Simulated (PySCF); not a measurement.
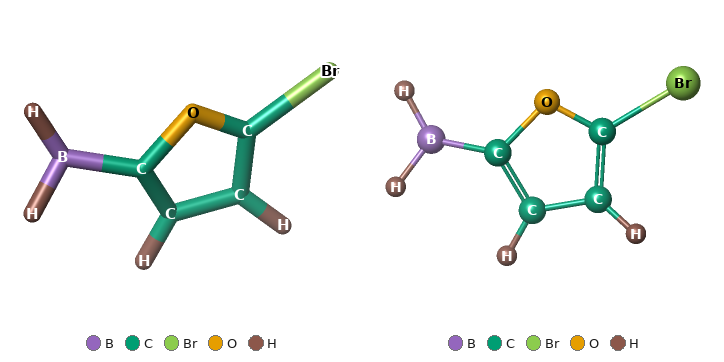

Both panels show the same species.

Geometry: a frame of a GFN2-xTB molecular-dynamics simulation, not a minimum.

Count the atoms of each element.

C₄H₄BBrO, 11 atoms: 4 carbon, 4 hydrogen, 1 boron, 1 bromine and 1 oxygen.

Name some functional groups or characteristic bonds that it holds.

Among them: C–Br bond, B–H bond.

Count the bonded pairs by element.

3 C–C, 2 C–O, 2 B–H, 2 C–H, 1 C–B, 1 C–Br.

Describe its rings.

Independent rings (smallest set): 1 of 5 members, 1 of them aromatic.

Give a SMILES string for it.

Bc1ccc(Br)o1

Cost: the PBE0/pcSseg-1 NMR shielding run behind this (11 atoms in its input) took 48 s of wall time on one thread (processor not recorded).
